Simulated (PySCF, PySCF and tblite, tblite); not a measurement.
# C₄H₉NS: a path driven as rotation about a bond, and NMR exchange, part 2 of 2

PySCF and tblite. Atoms count from 0. Earlier steps stand in the parts before.

## (7) Shieldings, saddle of leg 1: B3LYP/pcSseg-1

Job settings and geometry (Å):

```
{"job": {"kind": "nmr", "xc": "B3LYP", "basis": "pcSseg-1", "pop": false}, "charge": 0, "multiplicity": 1}
C      1.685386    -0.684914     0.052718
C      0.822682     0.543455    -0.173549
N     -0.610009     0.323808    -0.036294
C     -1.132440    -0.976951     0.291155
C     -1.413153     1.367952    -0.224720
S     -0.908071     2.879078    -0.599004
H      1.566580    -1.078268     1.058818
H      2.726312    -0.399560    -0.075708
H      1.461226    -1.469739    -0.664834
H      1.001163     0.944827    -1.178849
H      1.105603     1.333523     0.533088
H     -0.859178    -1.709367    -0.471159
H     -2.218252    -0.924054     0.345783
H     -0.753114    -1.316918     1.256940
H     -2.474735     1.167129    -0.114386
```

The program printed:

```text
coarse grid: 12616 points
cycle   1  E = -610.6501496546  dE =  6.636e-01  |g| = 4.460e-01  |ddm| = 3.376e+00
cycle   2  E = -610.5190852492  dE =  1.311e-01  |g| = 8.384e-01  |ddm| = 1.622e+00
cycle   3  E = -610.7062973384  dE = -1.872e-01  |g| = 1.767e-01  |ddm| = 1.110e+00
cycle   4  E = -610.7139257132  dE = -7.628e-03  |g| = 4.338e-02  |ddm| = 2.061e-01
cycle   5  E = -610.7144048842  dE = -4.792e-04  |g| = 1.192e-02  |ddm| = 5.867e-02
cycle   6  E = -610.7144369701  dE = -3.209e-05  |g| = 4.962e-03  |ddm| = 1.465e-02
cycle   7  E = -610.7144420830  dE = -5.113e-06  |g| = 1.287e-03  |ddm| = 4.314e-03
final grid: 115920 points
cycle   8  E = -610.7602757534  dE = -3.693e-05  |g| = 6.919e-03  |ddm| = 2.633e-02
cycle   9  E = -610.7602628001  dE =  1.295e-05  |g| = 9.574e-03  |ddm| = 1.405e-02
cycle  10  E = -610.7602861742  dE = -2.337e-05  |g| = 2.577e-03  |ddm| = 1.158e-02
cycle  11  E = -610.7602879484  dE = -1.774e-06  |g| = 2.620e-04  |ddm| = 2.880e-03
cycle  12  E = -610.7602879608  dE = -1.246e-08  |g| = 1.045e-04  |ddm| = 3.722e-04
cycle  13  E = -610.7602879630  dE = -2.151e-09  |g| = 4.301e-05  |ddm| = 1.227e-04
cycle  14  E = -610.7602879634  dE = -3.790e-10  |g| = 1.134e-05  |ddm| = 3.760e-05
converged SCF energy = -610.7602879634

GIAO shielding tensors (ppm)
atom      isotropic    diamagn.    paramagn.     s11        s22        s33       span
  0 C      168.892     247.663     -78.771    160.164    168.388    178.124     17.960
  1 C      131.934     244.900    -112.967    123.266    124.786    147.749     24.482
  2 N       89.267     330.940    -241.673    -74.310    170.008    172.103    246.413
  3 C      141.370     245.831    -104.462    118.777    127.986    177.347     58.570
  4 C      -14.813     251.471    -266.284   -153.623     11.854     97.330    250.953
  5 S      103.979    1057.272    -953.293   -442.426     58.844    695.518   1137.945
  6 H       30.399      31.054      -0.656     26.188     29.017     35.990      9.802
  7 H       30.336      28.394       1.942     25.687     28.158     37.164     11.477
  8 H       30.399      31.055      -0.656     26.189     29.018     35.991      9.802
  9 H       28.033      30.869      -2.837     22.306     29.350     32.441     10.135
 10 H       28.034      30.869      -2.835     22.309     29.348     32.445     10.136
 11 H       28.544      30.845      -2.301     24.176     27.265     34.191     10.015
 12 H       28.616      30.436      -1.820     25.171     27.873     32.803      7.632
 13 H       28.544      30.846      -2.302     24.174     27.268     34.190     10.015
 14 H       22.542      29.721      -7.179     18.345     20.395     28.887     10.542
```

Run time: 19 s. Hardware: 1 thread of Intel Xeon Platinum 8175M at 2.50GHz, shared host; peak memory 0.82 GiB.

This run: HOMO -5.56 eV, LUMO -0.71 eV; dipole 5.04 D.

## (8) Kinetics and line shapes

Job settings and geometry (Å):

```
{"job": {"smiles": "CCN(C)C=S", "charge": 0, "mult": 1, "motion": "rotation", "what": "single bond", "atoms": [1, 2], "drives": [{"terms": [["t", [0, 1, 2, 3], 0.16666666666666666], ["t", [0, 1, 2, 4], 0.16666666666666666], ["t", [9, 1, 2, 3], 0.16666666666666666], ["t", [9, 1, 2, 4], 0.16666666666666666], ["t", [10, 1, 2, 3], 0.16666666666666666], ["t", [10, 1, 2, 4], 0.16666666666666666]], "by": 120, "n": 8}], "study": "path", "level": {"kind": "nmr", "xc": "B3LYP", "basis": "pcSseg-1"}, "fields": [270, 500, 900], "first": 5, "seed": 242, "kind": "path"}, "charge": 0, "multiplicity": 1}
C      1.722279    -0.228267     0.492309
C      0.768014     0.216164    -0.612525
N     -0.611130     0.201279    -0.172811
C     -1.324280    -1.042507    -0.298587
C     -1.161292     1.281045     0.377740
S     -0.419439     2.720708     0.606969
H      1.629543     0.437279     1.346573
H      2.745795    -0.188699     0.131337
H      1.506022    -1.245129     0.812644
H      0.858717    -0.437479    -1.483821
H      1.008137     1.242011    -0.904641
H     -1.389996    -1.334423    -1.350280
H     -2.330950    -0.939909     0.101549
H     -0.808403    -1.835326     0.248403
H     -2.197430     1.161242     0.683230
```

The program printed:

```text
stationary points (kcal/mol above the start)
  n  kind          group   xTB      DFT    lowest mode
  0  minimum      C1       0.00     0.00      56.5
  1  saddle       Cs       2.41     3.16     -81.5
  2  minimum      C1      -0.00     0.00      58.5

GFN2-xTB energies: T/K, barrier G, reaction G (kcal/mol), k forward, k back (1/s)
 150.00     2.66     0.00   4.17e+08    4.2e+08
 200.00     2.78     0.00   3.81e+09   3.83e+09
 250.00     2.92     0.00   1.47e+10   1.48e+10
 298.15     3.06     0.00   3.57e+10   3.58e+10
 350.00     3.22     0.00   7.15e+10   7.17e+10
 400.00     3.38     0.00   1.19e+11   1.19e+11
 500.00     3.72     0.00   2.45e+11   2.46e+11

B3LYP/pcSseg-1 + D3(BJ) energies: T/K, barrier G, reaction G (kcal/mol), k forward, k back (1/s)
 150.00     3.41     0.00   3.31e+07   3.34e+07
 200.00     3.54     0.00    5.7e+08   5.75e+08
 250.00     3.67     0.00   3.22e+09   3.24e+09
 298.15     3.81     0.00   9.99e+09      1e+10
 350.00     3.97     0.00   2.41e+10   2.42e+10
 400.00     4.13     0.00   4.59e+10   4.61e+10
 500.00     4.48     0.00   1.15e+11   1.15e+11
```

Barriers by level (kcal/mol; entropies in cal/(mol K)). Zero-point and thermal terms come from xTB in every row. ΔG‡ leaves symmetry out; the rate counts one path; effective ΔG‡, where given, is the barrier that would give that rate by Eyring's equation alone:

```csv
level,ΔE‡,with zero-point,ΔH‡,ΔS‡,ΔG‡ (298 K),ΔE of reaction,k at 298 K (1/s),effective ΔG‡
GFN2-xTB,2.41,2.44,1.87,-4.0,3.06,0.00,3.6e+10,3.06
B3LYP/pcSseg-1 + D3(BJ),3.16,3.20,2.62,-4.0,3.81,0.00,1e+10,3.81
```

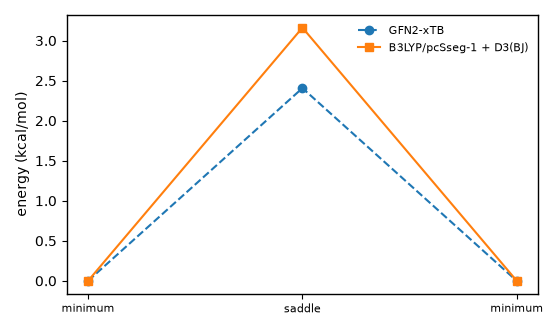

The xTB stationary points, at both levels.

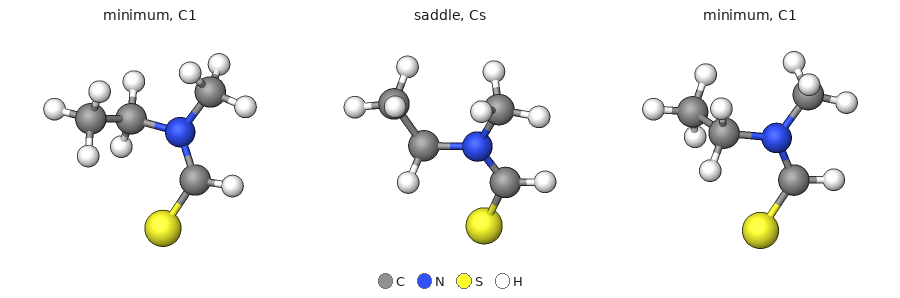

The stationary points in order.

Sites that the driver pairs across this motion, and where their lines would merge (no couplings; faster rotations or exchange between molecules can average them sooner):

```csv
nucleus,sites: shielding (ppm),proton frequency (MHz),spread (Hz),coalescence (K),lines at 298 K
$^{1}$H,H9: 29.28; H10: 26.44,270,768,80,1
$^{1}$H,H9: 29.28; H10: 26.44,500,1422,82,1
$^{1}$H,H9: 29.28; H10: 26.44,900,2559,85,1
```

## (9) Nudged elastic band

Job settings and geometry (Å):

```
{"job": {"spring": 50, "steps": 30, "start": "idpp", "xc": "GFN2-xTB", "basis": "xTB", "kind": "neb"}, "charge": 0, "multiplicity": 1}
C      1.722279    -0.228267     0.492309
C      0.768014     0.216164    -0.612525
N     -0.611130     0.201279    -0.172811
C     -1.324280    -1.042507    -0.298587
C     -1.161292     1.281045     0.377740
S     -0.419439     2.720708     0.606969
H      1.629543     0.437279     1.346573
H      2.745795    -0.188699     0.131337
H      1.506022    -1.245129     0.812644
H      0.858717    -0.437479    -1.483821
H      1.008137     1.242011    -0.904641
H     -1.389996    -1.334423    -1.350280
H     -2.330950    -0.939909     0.101549
H     -0.808403    -1.835326     0.248403
H     -2.197430     1.161242     0.683230
```

The program printed:

```text
image   E - E0 / eV
  0       0.0000
  1       0.1625
  2       0.4220
  3       0.5257
  4       0.4154
  5       0.1576
  6      -0.0000
```

This input is unsound on purpose: springs far too stiff.

The run did not converge, so its numbers are no properties of the molecule.

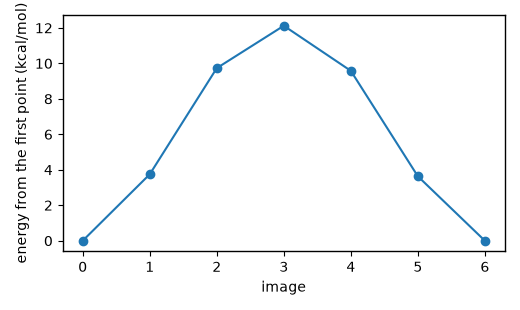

Energy along the band.

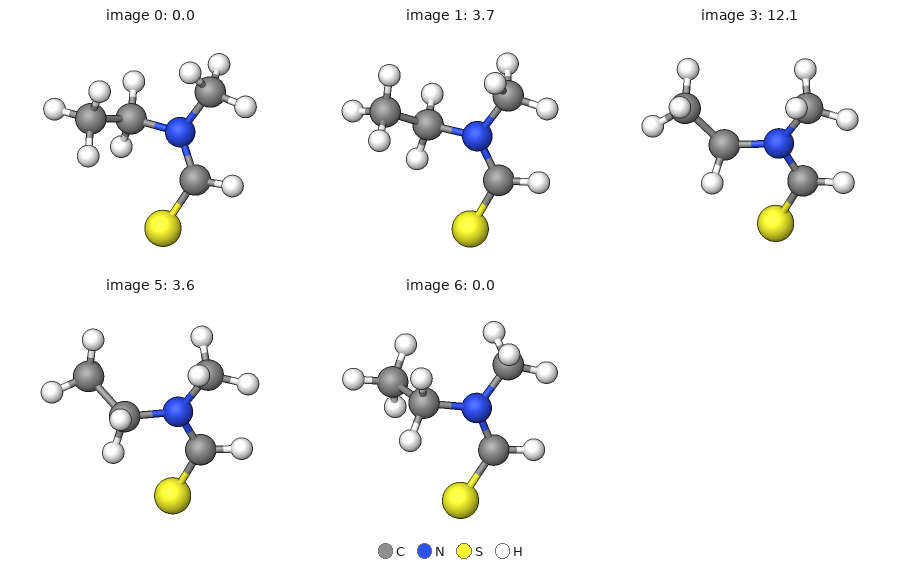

Images along the band, with energies in kcal/mol.

## (10) Summary of results

This closing draws on all 2 parts.

| quantity | value |
| --- | --- |
| barrier (B3LYP/pcSseg-1 + D3(BJ)) | ΔE‡ 3.2, ΔG‡(298 K) 3.8 kcal/mol |
| barrier (GFN2-xTB) | ΔE‡ 2.4 kcal/mol |
| rate at 298 K | 1e+10 s⁻¹ |
| end of the path | the start, renumbered or mirrored |
| coalescence of $^{1}$H H9 | 85 K at 900 MHz |
| stages that failed or stayed incomplete | 1 |

**Reading.** The barrier is 3.2 kcal/mol at the DFT level (xTB: 2.4); with thermal terms and the count of paths the DFT value gives a rate of 1e+10 s⁻¹ at 298 K. An error of 1.4 kcal/mol changes that rate tenfold. The $^{1}$H lines of H9 and its partners, 2559 Hz apart at 900 MHz, merge at 85 K, so by this path alone the exchange at 298 K is fast for them; other paths were not followed.
